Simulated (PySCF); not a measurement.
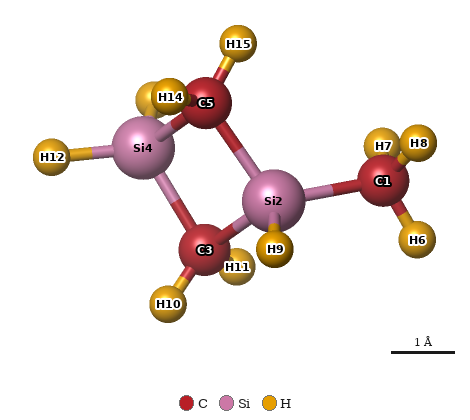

The structure (ball-and-stick view, seen at a tilt; atoms are numbered from 1 in the order of the input). Bond lengths as drawn: C–H 1.10 Å, C–Si 1.88 to 1.91 Å and H–Si 1.50 Å.

## What a change does: NMR shielding calculation on C₃H₁₀Si₂

System: C₃H₁₀Si₂, SMILES C[SiH]1C[SiH2]C1.
Method of the first run: GIAO PBE0/6-31G* NMR shielding, non-relativistic, gas phase (PySCF 2.14.0).

The geometry comes from this level: PBE0-D3(BJ)/def2-SVP. Text and figures count atoms from 1; the logs count them from 0 in places.

Input file, the first run:
```
{"job": {"kind": "nmr", "xc": "PBE0", "basis": "6-31G*", "pop": true}, "charge": 0, "multiplicity": 1}
C      1.962305    -0.209560    -0.881519
Si     0.689877    -0.318592     0.492801
C     -0.898786    -1.240008    -0.028454
Si    -1.819959     0.421491     0.098537
C     -0.273069     1.305582     0.769718
H      2.390192    -1.200122    -1.099538
H      1.496722     0.170976    -1.804444
H      2.786811     0.467987    -0.610129
H      1.317612    -0.861739     1.740510
H     -1.243792    -2.002123     0.687328
H     -0.872205    -1.697407    -1.029399
H     -2.987414     0.416292     1.035477
H     -2.274029     0.947638    -1.227264
H     -0.356821     1.604217     1.826477
H      0.075435     2.176830     0.194503
```

The first line tells a small driver script what to run in PySCF; the rest is the geometry in Å.

Launched with:
```bash
OMP_NUM_THREADS=1 python <driver script> task.json out
```

Hardware: 1 CPU thread, shared host.

Output (the first run):
```
coarse grid: 12712 points
cycle   1  E = -698.8868153945  dE =  1.968e-01  |g| = 5.325e-01  |ddm| = 3.217e+00
cycle   2  E = -698.8539209559  dE =  3.289e-02  |g| = 6.177e-01  |ddm| = 1.212e+00
cycle   3  E = -698.9608129627  dE = -1.069e-01  |g| = 3.900e-02  |ddm| = 7.507e-01
cycle   4  E = -698.9611988786  dE = -3.859e-04  |g| = 1.964e-02  |ddm| = 7.499e-02
cycle   5  E = -698.9613024541  dE = -1.036e-04  |g| = 3.242e-03  |ddm| = 2.134e-02
cycle   6  E = -698.9613055500  dE = -3.096e-06  |g| = 7.337e-04  |ddm| = 4.659e-03
final grid: 111200 points
cycle   7  E = -698.9030805407  dE = -1.317e-05  |g| = 7.195e-03  |ddm| = 1.571e-02
cycle   8  E = -698.9030742844  dE =  6.256e-06  |g| = 8.720e-03  |ddm| = 1.582e-02
cycle   9  E = -698.9030947703  dE = -2.049e-05  |g| = 3.232e-04  |ddm| = 8.868e-03
cycle  10  E = -698.9030947973  dE = -2.709e-08  |g| = 1.301e-04  |ddm| = 5.564e-04
cycle  11  E = -698.9030948018  dE = -4.428e-09  |g| = 2.639e-05  |ddm| = 1.359e-04
cycle  12  E = -698.9030948020  dE = -2.062e-10  |g| = 6.489e-06  |ddm| = 3.713e-05
converged SCF energy = -698.9030948020

GIAO shielding tensors (ppm)
atom      isotropic    diamagn.    paramagn.     s11        s22        s33       span
  0 C      193.478     251.602     -58.124    185.473    196.783    198.178     12.705
  1 Si     409.149     882.394    -473.245    375.564    415.399    436.482     60.918
  2 C      199.048     251.728     -52.680    189.972    199.414    207.758     17.786
  3 Si     428.718     881.932    -453.215    398.745    419.534    467.875     69.130
  4 C      199.113     251.710     -52.597    189.875    199.662    207.801     17.927
  5 H       31.646      29.513       2.133     27.479     28.740     38.721     11.242
  6 H       31.561      30.940       0.621     27.350     30.497     36.836      9.485
  7 H       31.636      29.508       2.128     27.460     28.723     38.725     11.266
  8 H       26.555      30.286      -3.731     24.036     24.392     31.236      7.200
  9 H       31.484      29.769       1.716     27.601     28.103     38.748     11.147
 10 H       31.800      30.470       1.330     27.710     29.043     38.647     10.937
 11 H       26.782      29.473      -2.691     23.348     24.984     32.014      8.666
 12 H       26.792      30.054      -3.262     23.753     24.929     31.694      7.941
 13 H       31.478      29.767       1.711     27.631     28.111     38.692     11.061
 14 H       31.800      30.422       1.378     27.698     28.977     38.726     11.029
```

For the second run the input was changed thus:
```diff
-"basis": "6-31G*"
+"basis": "6-311+G(2d,p)"
```

How does the second run compare with the first run?

The total energy of the second run is 59.1 kcal/mol lower, which measures the change of settings and not a stability. The HOMO goes from −7.30 to −7.47 eV. The LUMO goes from 0.70 to 0.00 eV. The dipole moment goes from 0.78 to 0.73 D. Of all shieldings, the largest change is that of Si2, by −61.7 ppm. Diffuse functions give room to the loosely bound empty orbitals, which lowers the LUMO. The number of SCF iterations is the same. The basis functions go from 98 to 211.

Output (the second run):
```
coarse grid: 12712 points
cycle   1  E = -698.9210975815  dE =  1.744e-01  |g| = 5.615e-01  |ddm| = 3.048e+00
cycle   2  E = -698.8806790715  dE =  4.042e-02  |g| = 6.620e-01  |ddm| = 9.527e-01
cycle   3  E = -698.9958946268  dE = -1.152e-01  |g| = 5.477e-02  |ddm| = 5.955e-01
cycle   4  E = -698.9965784797  dE = -6.839e-04  |g| = 2.368e-02  |ddm| = 7.549e-02
cycle   5  E = -698.9967162914  dE = -1.378e-04  |g| = 5.040e-03  |ddm| = 2.392e-02
cycle   6  E = -698.9967223194  dE = -6.028e-06  |g| = 1.215e-03  |ddm| = 4.839e-03
final grid: 111200 points
cycle   7  E = -698.9972299148  dE = -3.316e-05  |g| = 7.190e-03  |ddm| = 3.667e-02
cycle   8  E = -698.9972231487  dE =  6.766e-06  |g| = 8.832e-03  |ddm| = 1.267e-02
cycle   9  E = -698.9972430786  dE = -1.993e-05  |g| = 3.506e-04  |ddm| = 6.919e-03
cycle  10  E = -698.9972431058  dE = -2.724e-08  |g| = 1.891e-04  |ddm| = 5.534e-04
cycle  11  E = -698.9972431151  dE = -9.252e-09  |g| = 3.710e-05  |ddm| = 1.948e-04
cycle  12  E = -698.9972431154  dE = -3.670e-10  |g| = 1.042e-05  |ddm| = 4.430e-05
converged SCF energy = -698.9972431154

GIAO shielding tensors (ppm)
atom      isotropic    diamagn.    paramagn.     s11        s22        s33       span
  0 C      185.675     246.200     -60.525    177.347    188.530    191.148     13.801
  1 Si     347.464     878.166    -530.702    310.361    357.620    374.413     64.052
  2 C      190.678     245.508     -54.830    179.542    191.758    200.733     21.190
  3 Si     379.255     879.092    -499.837    349.446    364.090    424.230     74.783
  4 C      190.724     245.427     -54.703    179.442    191.982    200.748     21.306
  5 H       31.172      29.166       2.006     27.356     28.230     37.931     10.575
  6 H       31.051      30.289       0.762     27.481     29.741     35.931      8.451
  7 H       31.165      29.166       1.999     27.330     28.223     37.941     10.610
  8 H       25.980      28.621      -2.641     23.554     23.922     30.465      6.910
  9 H       30.916      30.254       0.662     27.407     27.862     37.480     10.073
 10 H       31.246      30.495       0.751     27.518     28.820     37.399      9.881
 11 H       26.205      29.322      -3.116     22.941     24.468     31.207      8.265
 12 H       26.269      29.652      -3.384     23.374     24.443     30.989      7.616
 13 H       30.906      30.232       0.674     27.429     27.864     37.425      9.996
 14 H       31.248      30.446       0.802     27.505     28.759     37.479      9.974
```

The two runs side by side:

| quantity | the first run | the second run |
| --- | --- | --- |
| outcome | converged | converged |
| total energy (hartree) | −698.903095 | −698.997243 |
| HOMO (eV) | −7.30 | −7.47 |
| LUMO (eV) | 0.70 | 0.00 |
| dipole moment (D) | 0.78 | 0.73 |
| shielding of C1 (ppm) | 193.5 | 185.7 |
| shielding of Si2 (ppm) | 409.1 | 347.5 |
| shielding of C3 (ppm) | 199.0 | 190.7 |
| shielding of Si4 (ppm) | 428.7 | 379.3 |
| shielding of C5 (ppm) | 199.1 | 190.7 |
| shielding of H9 (ppm) | 26.6 | 26.0 |
| shielding of H12 (ppm) | 26.8 | 26.2 |
| SCF iterations | 12 | 12 |
| basis functions | 98 | 211 |
| wall time (shared host) | 16 s | 45 s |

Hardware used for the timed runs behind this: one thread of Arm Neoverse N1. The machines were shared with other jobs.
